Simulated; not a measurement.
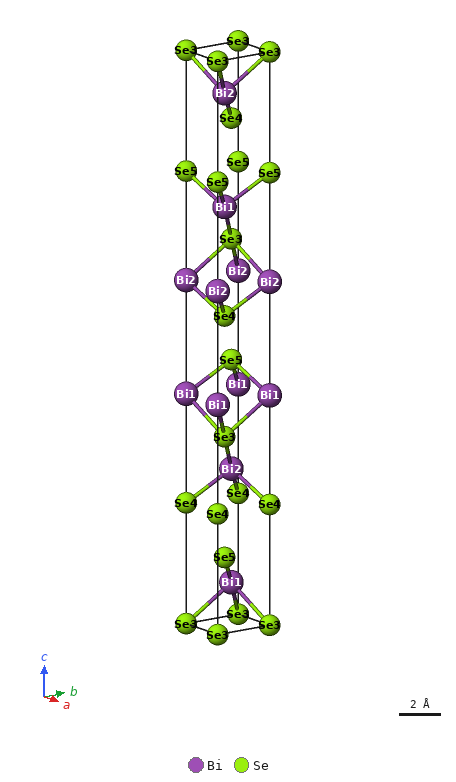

Figure 1. The structure (ball-and-stick view of the cell 3 times as large as that of the calculation, set on its symmetry axes, seen slightly off an axis; atoms are numbered from 1 in the order of the input). Near neighbours in the crystal (not all of them lie inside the picture): Bi has 6 Se at 2.86 to 3.07 Å; Se has 6 Bi at 3.07 Å; Se has 3 Bi at 2.86 Å.

**Single-point calculation, with input and output: Bi₂Se₃**

Bi₂Se₃ (5 atoms in the cell), computed with DFT, PBE, dispersion d3bj, plane waves, PAW, no spin polarisation.

The structure was built on a prototype by a generator; it need not be a known phase. Figures and captions count atoms from 1; the log counts them from 0 in places.

What the program printed:
```
basis.fft_grid_basis auto: the FFT boxes are laid along the combinations [[1, 0, -1], [0, 1, -1], [0, 0, 1]] of the cell's own vectors, 4.144, 4.144 and 9.790 Å long. The dense box has 30×30×72 points. Along the cell's own vectors, as sized, it would have 72×72×72, 5.76 times as many. Of the 12 symmetry operations that the crystal satisfies within crystal.symmetry.tolerance (time reversal apart; of a slab, those that keep its plane) the dense box along the cell's own vectors carries 12, and the one as laid loses 8 of those. basis.fft_grid_basis: typed keeps the cell's own vectors: state it where this run's energies or levels are differenced outside the engine with another run's, or held beside a run that keeps those vectors.
Engine: dft, x86_64-unknown-linux-gnu
Pseudopotentials: kind: paw
Pseudopotential: Bi, paw, valence charge 15, recommended cutoff 420 eV (normal), Bi.paw
Pseudopotential: Se, paw, valence charge 16, recommended cutoff 420 eV (normal), Se.paw
Functional definition: PBE
  parameter kappa = 0.804
  parameter beta = 0.06672455060314922
  exchange = pbe_x(kappa = kappa, mu = beta*pi^2/3)
  correlation = pbe_c(beta = beta)
Crystal: 5 atoms, lattice volume = 141.152 Å³
Basis set: ecut = 420 eV, 2725 PW (Γ), FFT grids on a1−a3, a2−a3, a3, exchange–correlation on 60×60×144 points (8 copies of the dense FFT grid, shifted against one another)
Bands: 47, of which v1, the nominal top of the filled ones, is band 39 counted from 1 (38 counted from 0)
Symmetry: 12 space group operations
Space group: R-3m (ITA 166), of the structure as read, at distance tolerance 5.2e-5 Å
k-points: 189 of 1728
Non-local potential: Bi, projectors of the file, l = 0: 2, l = 1: 2, l = 2: 2, l = 3: 2
Non-local potential: Se, projectors of the file, l = 0: 2, l = 1: 2, l = 2: 3, l = 3: 1
PAW form: soft (Blöchl's): semilocal exchange-correlation on the pseudo side does not see the compensation charge
PAW one-centre angular grid: Bi, 590 points (default); XC on 64 Gauss nodes
PAW one-centre angular grid: Se, 590 points (default); XC on 64 Gauss nodes
Initial density: superposition of atomic densities (neutral atoms: chi_scale 0, normalization atom), corrected by the library's trained network
Initial wavefunctions: pseudopotential atomic-orbital guess
Functional: x = pbe(κ = 0.804, μ = 0.2195149727645171), c = pbe(β = 0.06672455060314922)
SCF iter   1: F=—  HF=-41204.221388 eV  |F-HF|=—  |Δ(HF+E_count)|=         —  Δρ=1.19e-3  dr2=3.37e-3  ethr=1.77e-3  ⟨swp⟩=7.4  Hψ=35111  notcnv=0
preconditioner: auto → Resta (q_TF=auto, 2.471 Å⁻¹)  ε∞=4.1  [insulator: Δε(μ)=0.158 eV  Ē_g=9.354 eV  σ=0.010 eV  W_gap=1.00  n_scr=36 (ndim 8)  ℏωp=16.5 eV  f_vac=0.029  D(μ)=0.00/eV (n_scr^D=0)  ε∞_Penn≈4.1]
SCF iter   2: F=—  HF=-41204.219572 eV  |F-HF|=—  |Δ(HF+E_count)|=   1.82e-3  Δρ=5.83e-4  dr2=4.80e-4  ethr=4.32e-6  ⟨swp⟩=3.0  Hψ=19760  notcnv=0  defer=283
SCF iter   3: F=—  HF=-41204.219729 eV  |F-HF|=—  |Δ(HF+E_count)|=   1.57e-4  Δρ=3.00e-4  dr2=1.40e-4  ethr=6.16e-7  ⟨swp⟩=2.0  Hψ=11172  notcnv=0  defer=94
automatic band count: iteration 3 solves 46 bands in place of 47: the levels show a gap, and the empty bands left out lie too high to hold charge; the band table lists the bands solved (type scf.n_extra_bands for more)
SCF iter   4: F=—  HF=-41204.219844 eV  |F-HF|=—  |Δ(HF+E_count)|=   1.14e-4  Δρ=1.04e-4  dr2=3.68e-5  ethr=1.79e-7  ⟨swp⟩=2.0  Hψ=13473  notcnv=0  defer=94
SCF iter   5: F=—  HF=-41204.219829 eV  |F-HF|=—  |Δ(HF+E_count)|=   1.46e-5  Δρ=4.08e-5  dr2=3.15e-6  ethr=4.72e-8  ⟨swp⟩=3.0  Hψ=15933  notcnv=0  defer=94
SCF iter   6: F=—  HF=-41204.219832 eV  |F-HF|=—  |Δ(HF+E_count)|=   3.00e-6  Δρ=1.24e-5  dr2=3.44e-7  ethr=4.04e-9  ⟨swp⟩=2.8  Hψ=15396  notcnv=0  defer=94
SCF iter   7: F=-41204.219832 eV  HF=-41204.219832 eV  |F-HF|=3.69e-8  |Δ(HF+E_count)|=   2.87e-7  Δρ=5.21e-6  dr2=3.87e-8  ethr=1.28e-10  ⟨swp⟩=7.7  Hψ=36759  notcnv=0
SCF 1 converged in 7 iterations: F = -41204.219832 eV  dr2 = 3.87e-8
  greatest PAW one-centre occupation: 1.000 electrons in one spin orbital (limit 2), on the Se atom at site 4 (counted from 0), in its partial waves of l = 2
SCF converged after 7 iterations
Free energy (F): -41204.219832 eV
Harris-Foulkes:  -41204.219832 eV  (|F-HF|=3.69e-8)
Internal energy: -41204.219832 eV  (E = F + TS)
E sigma→0 (E₀):  -41204.219832 eV
Fermi energy:    9.287809 eV
--- Per-component energies (eV) ---
  E_band       = -1333.218389
  E_kinetic    = 957.703975
  E_local      = -10300.057238  (includes V_loc(G=0)·N_el)
  E_nonlocal   = -663.284102
  E_hartree    = 4585.976756
  E_xc         = -616.978231
  E_vxc        = -584.854474  (∫ρ·V_xc dr)
  E_paw        = -27059.127648  (= ΣΔE_a)
  E_vpaw       = 85.319039  (= ΣTr[D̂ρ^β])
  E_aug_tail   = -0.002633  (compensation charges beyond the density's cutoff)
  E_ewald      = -8106.436756
  E_disp       = -2.013956  (pairwise vdW)
  E_smearing   = -0.000000  (= −TS)
  E_closure    = 0.000000  (closes the sum)
  Σ components = -41204.219832   (vs F -41204.219832, Δ=0.00e0)
--- Forces (eV/Å), atoms counted from 1 ---
  atom   1  Bi     0.00000000    -0.00000000    -0.00338684
  atom   2  Bi     0.00000000     0.00000000     0.00338684
  atom   3  Se    -0.00000000     0.00000000    -0.00000000
  atom   4  Se     0.00000000    -0.00000000    -0.00193436
  atom   5  Se     0.00000000     0.00000000     0.00193436
  max |Σ_I F_I| component: 4.34e-19 eV/Å
--- Stress (GPa, compression-positive) ---
        0.000596       0.000000       0.000000
        0.000000       0.000596      -0.000000
        0.000000      -0.000000      -0.001297
  P = ⅓ Tr σ = -0.0000 GPa (-0.000 kbar)
--- Band table (eV; the first three rows and the last of 189) ---
  k-point 0: bands = ["-38.2242", "-38.2242", "-38.2237", "-38.2237", "-38.2207", "-38.2207", "-38.2203", "-38.2203", "-38.2190", "-38.2187", "-38.1345", "-38.1266", "-38.1266", "-38.0973", "-38.0973", "-13.9726", "-13.9726", "-13.9707", "-13.9707", "-13.9627", "-13.9601", "-13.9518", "-13.9518", "-13.9490", "-13.9490", "-5.2820", "-4.4833", "-3.7303", "-0.3834", "0.3652", "6.9483", "7.0266", "7.2772", "7.2772", "7.3064", "7.3064", "7.9537", "7.9537", "9.2050", "9.3707", "10.5182", "10.5182", "11.3146", "11.8940", "11.8940", "14.9867"]
  k-point 1: bands = ["-38.2242", "-38.2242", "-38.2237", "-38.2236", "-38.2208", "-38.2208", "-38.2203", "-38.2203", "-38.2189", "-38.2187", "-38.1345", "-38.1266", "-38.1266", "-38.0973", "-38.0973", "-13.9735", "-13.9715", "-13.9710", "-13.9691", "-13.9617", "-13.9591", "-13.9528", "-13.9521", "-13.9499", "-13.9490", "-5.2188", "-4.4304", "-3.6914", "-0.4223", "0.2955", "6.4261", "6.5314", "6.9587", "7.2839", "7.5116", "7.6456", "7.8028", "7.9139", "8.7463", "9.9393", "10.7646", "10.8059", "11.5445", "11.7134", "11.8707", "14.8919"]
  k-point 2: bands = ["-38.2241", "-38.2241", "-38.2237", "-38.2236", "-38.2208", "-38.2208", "-38.2203", "-38.2203", "-38.2189", "-38.2187", "-38.1344", "-38.1266", "-38.1266", "-38.0973", "-38.0973", "-13.9764", "-13.9738", "-13.9665", "-13.9646", "-13.9593", "-13.9568", "-13.9547", "-13.9525", "-13.9519", "-13.9489", "-5.0317", "-4.2778", "-3.5819", "-0.5556", "0.0907", "5.8147", "5.9091", "6.4587", "6.6083", "7.2491", "7.8197", "7.8411", "8.0759", "8.4866", "10.5572", "10.9232", "11.2219", "11.3671", "11.8915", "12.5266", "14.2360"]
  k-point 188: bands = ["-38.2242", "-38.2242", "-38.2237", "-38.2237", "-38.2207", "-38.2207", "-38.2203", "-38.2203", "-38.2190", "-38.2187", "-38.1345", "-38.1266", "-38.1266", "-38.0973", "-38.0973", "-13.9726", "-13.9726", "-13.9707", "-13.9707", "-13.9625", "-13.9603", "-13.9518", "-13.9518", "-13.9489", "-13.9489", "-5.1119", "-4.8668", "-3.3847", "-0.8644", "0.7690", "6.4314", "7.1658", "7.1658", "7.5852", "7.5852", "7.6340", "7.7356", "7.7356", "8.6708", "9.8809", "10.8566", "10.8566", "11.2076", "11.5225", "11.5225", "14.9089"]
```

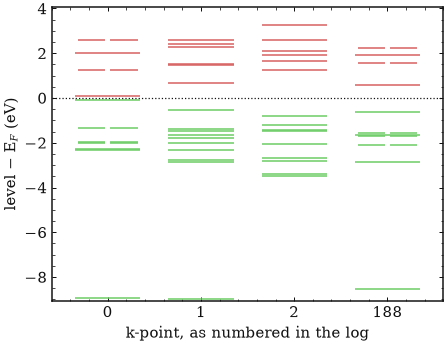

Figure 2. Kohn–Sham levels near the Fermi level (dotted) at the few k-points that the log prints; levels within 0.02 eV of each other stand side by side. Among these points the highest filled and lowest empty levels are 0.17 eV apart, which is the gap on the mesh.

This output came from the following input.

Input:
```yaml
crystal:
  lattice:
    - [2.0718049425, 1.1961571413, 9.4928788814]
    - [-2.0718049425, 1.1961571413, 9.4928788814]
    - [0.0, -2.3923142825, 9.4928788814]
  atoms:
    - { symbol: Bi, position: [0.4008312193, 0.4008312193, 0.4008312193] }
    - { symbol: Bi, position: [0.5991687807, 0.5991687807, 0.5991687807] }
    - { symbol: Se, position: [0.0, 0.0, 0.0] }
    - { symbol: Se, position: [0.2106243921, 0.2106243921, 0.2106243921] }
    - { symbol: Se, position: [0.7893756079, 0.7893756079, 0.7893756079] }
basis:
  ecutwfc: 420
kpoints:
  mp_grid: { grid: [12, 12, 12] }
hamiltonian:
  xc: pbe
  dispersion: d3bj
scf:
  occupations: { method: gaussian, width: 0.01 }
output:
  forces: true
  eigenvalues: true
  stress: true
accuracy: medium
```

Command:
```bash
dft run input.yaml --threads 4 --pin off --max-ram 10240MiB --backend cpu --events-out ev --progress --plain --runs-dir out
```

Results in brief:

```tsv
quantity	value
outcome	converged
space group (tolerance 0.01 Å)	R-3m (166)
electrons treated	78
free energy	−41204.2198 eV
Fermi energy	9.288 eV
gap on the k-point mesh	0.17 eV
pressure	0.00 GPa
largest force (length of the vector)	0.003 eV/Å
hardware	4 threads of AMD EPYC (Zen 3), 16 GiB of memory available, shared host
wall time	11 s (CPU time 41 s)
peak memory	1.1 GiB
```

Remarks:

Settings chosen away from the usual ones: accuracy set to medium. Spin–orbit coupling is left out, which matters for Bi.
